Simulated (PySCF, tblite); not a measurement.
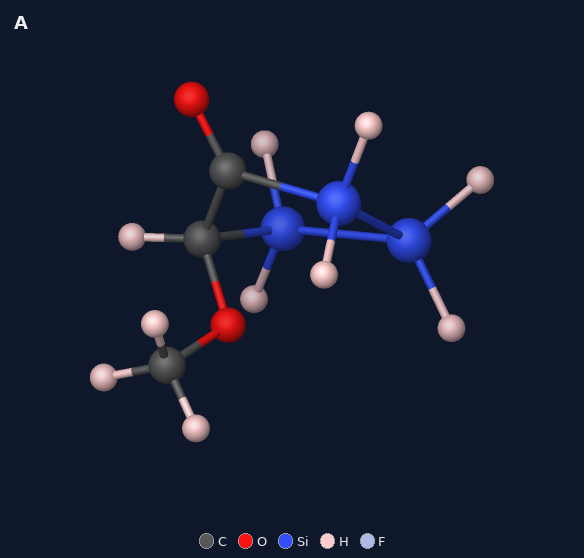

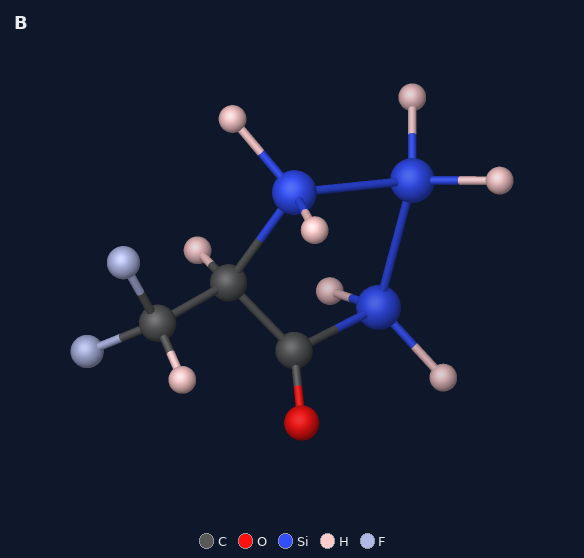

Two related species, optimised with GFN2-xTB; properties computed with PySCF 2.14.0. Both: charge 0, singlet.

Question: Identify both.

Answer: A is C3H10O2Si3 (CO[C@@H]1[SiH2][SiH2][SiH2]C1=O), B is C3H8F2OSi3 (O=C1[SiH2][SiH2][SiH2][C@@H]1C(F)F).

Compare them. With PBE0/pcSseg-1: dipole moment (D), HOMO–LUMO gap (eV), HOMO energy (Kohn–Sham orbital) (eV).

```json
{"quantity": "dipole moment (D)", "A": "2.66", "B": "3.55"}
{"quantity": "HOMO–LUMO gap (eV)", "A": "5.08", "B": "5.37"}
{"quantity": "HOMO energy (Kohn–Sham orbital) (eV)", "A": "−6.61", "B": "−7.09"}
```

Each is one conformer, and GFN2-xTB frequency runs at these geometries show minima.

The geometry is semi-empirical. Around Si such bond lengths and angles can be off by a tenth of an ångström or more and by several degrees, and values that hang on the shape move with them.

Wall-clock times with 17 to 18 atoms in the input: PBE0/pcSseg-1 NMR shielding in PySCF (2 runs), 41 to 43 s each. They ran on one thread of Arm Neoverse V1. The hosts were shared with other jobs.
